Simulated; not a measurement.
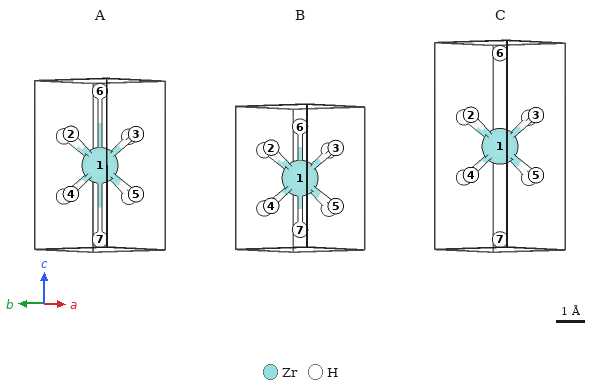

3 geometries from one relaxation of a crystal of ZrH6 (a generated structure, set up in P4/mmm) (coarse preliminary run), in shuffled order. A ball-and-stick model of the cell of the calculation, seen from a free direction.

Computed with DFT PBE, scalar-relativistic, plane waves, PAW. (plane-wave cutoff 420 eV; k-point mesh 6 × 6 × 4; occupations gaussian; smearing width 0.1 eV; no spin polarisation; cell and atoms relaxed; force threshold 0.04 eV/Å; at most 70 steps)

### Put them in the order of the run, from the start to the converged end.

B, A, C. They are steps 0, 8, 18, at +244 meV per atom, +18.2 meV per atom relative to the last. Over 15 accepted moves (18 points after the start) the energy falls by 244 meV per atom. The largest force component goes from 1.5 to 0.025 eV/Å. Pressure: 5.09 GPa at the start and 0.03 GPa at the end. The line search rejected the trial step at point 5 of the run, counted from 0. At 2 points the geometry stayed and the basis and grid were re-selected for the new cell (energy shift of 8.9 meV per atom at most each time). The largest moves relative to the cell, 0.68 Å, are those of H6 and H7. H7 goes along −c. Zr stays in place. The drawn cell changes as follows: a = b 3.361 → 3.390 Å (+0.9 %), c 5.241 → 7.580 Å (+44.6 %); the volume changes by +47.1 %. Among the contacts that change: Zr1–H6 1.890 → 3.415 Å, H6–H7 1.461 → 0.750 Å, Zr1–H2 1.991 → 2.022 Å, Zr1–Zr1 3.361 → 3.390 Å. New near contacts form: H6–H7 (1.46 → 0.75 Å). Near contacts open: Zr1–H6 (1.89 → 3.41 Å), Zr1–H7 (1.89 → 3.41 Å). The space group stays P4/mmm (No. 123).

Timing: the PBE cell relaxation behind this (7 atoms in its input) took 28 s of wall time on one thread of Intel Xeon 6975P-C (Granite Rapids), with a peak memory of 0.39 GiB. Command: `dft run input.yaml --threads 1 --pin off --max-ram 2048MiB --backend cpu --events-out ev --progress --plain --runs-dir out`. The host was shared, and the program was a development build.
